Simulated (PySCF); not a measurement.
## Electronic structure of C$_{4}$H$_{14}$GaN in real space

Input

```
{"job": {"kind": "uv", "xc": "PBE0", "basis": "def2-SVPD", "nstates": 8, "ntriplets": 3}, "charge": 0, "multiplicity": 1}
C      2.052988    -0.358156     0.209909
C      0.722908    -1.018802    -0.112959
N     -0.418927    -0.106631     0.030513
C     -1.596744    -0.733429    -0.564918
C     -0.690038     0.195320     1.430992
Ga    -0.155943     1.699825    -0.970438
H      2.863272    -1.044155    -0.026203
H      2.167618     0.542000    -0.399422
H      2.132264    -0.088017     1.260525
H      0.567457    -1.907304     0.516638
H      0.744964    -1.337258    -1.160212
H     -2.467885    -0.097638    -0.402549
H     -1.784589    -1.722715    -0.134071
H     -1.444770    -0.829267    -1.642684
H      0.181022     0.670304     1.880495
H     -1.518928     0.905337     1.481392
H     -0.948854    -0.707484     1.994881
H      0.454673     1.216872    -2.291910
H      0.740509     2.535512    -0.049533
H     -1.606145     2.196365    -1.053482
```

Command:

```sh
OMP_NUM_THREADS=1 python probes_run.py task.json out
```

Geometry: GFN2-xTB.

These are results of PBE0/def2-SVPD, SCF density, gas phase in PySCF 2.14.0, not measurements.

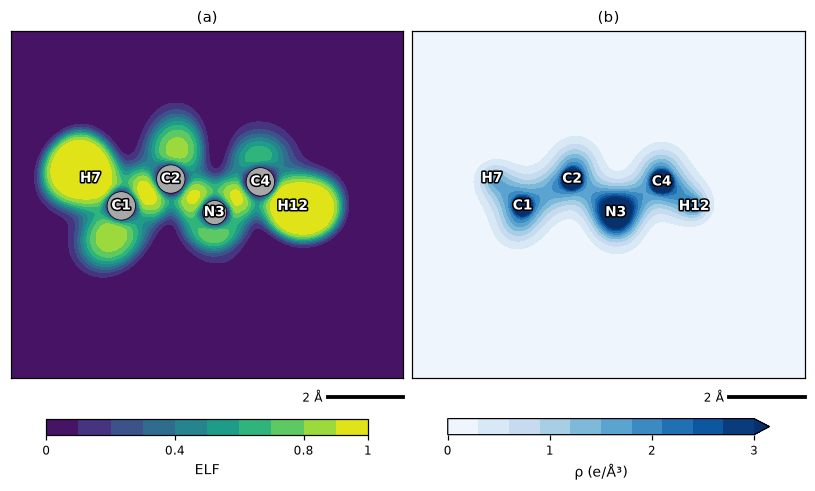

Figure 1. (a) electron localisation function; (b) total electron density on the plane of atoms N3, C4 and H12. Grey discs cover the atomic cores in the ELF map.

### What does the map show?

- The plane passes through C, N and H nuclei.
- C–N (1.47 Å): ρ at the midpoint is about 1.9 e/Å³; the ELF peaks at about 0.95 between the atoms; localised, covalent bonding.
- C–C (1.52 Å): the density is about 1.7 e/Å³ at the midpoint; the ELF peaks at about 0.95 between the atoms: a covalent bond.
- C–H (1.09 Å): ρ is about 1.9 e/Å³ halfway; the ELF climbs to about 1 towards the hydrogen, as it does in any bond to H; a covalent bond by its length.

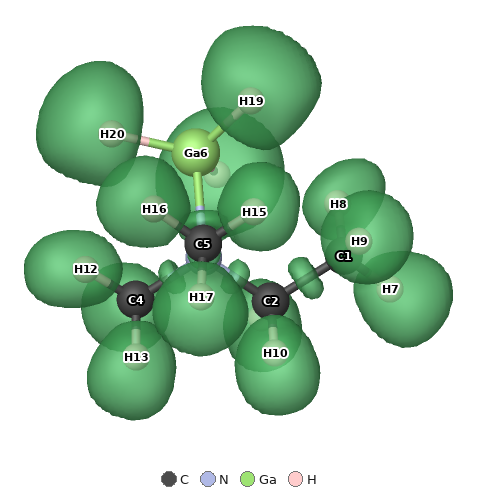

Figure 2. Isosurface of the electron localisation function at 0.85 (green), seen at a tilt. Only the valence region is drawn (cores and ρ < 0.01 e/Å³ removed).

### Describe the localisation domains.

At this value the surface marks out one region between bonded C–C atoms (shared pairs), three regions between bonded C–N atoms (shared pairs), 14 regions around hydrogen nuclei and one lobe of the valence shell of N pointing towards Ga.


C–N (1.46 Å): the ELF peaks at about 0.95 between the atoms, as expected for localised, covalent bonding.

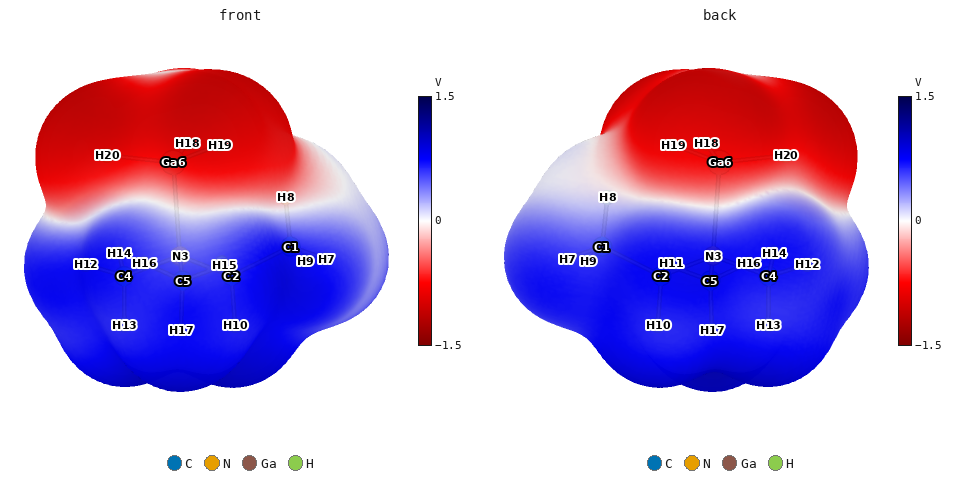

Figure 3. The electrostatic potential painted on the density surface at 0.001 e/bohr³, seen from the front and from behind; the colour scale runs from red (negative) to blue (positive).

### Describe the electrostatic potential map.

The most negative region (about −1.1 V) lies over H18, H19 and H20, the most positive (about +1.1 V) over H10, H13 and H17.

Timing: the TDDFT PBE0/def2-SVPD run behind this (20 atoms in its input) took 1.9 min on one thread of Arm Neoverse N1, with a peak memory of 1 GiB. The host was shared with other jobs.
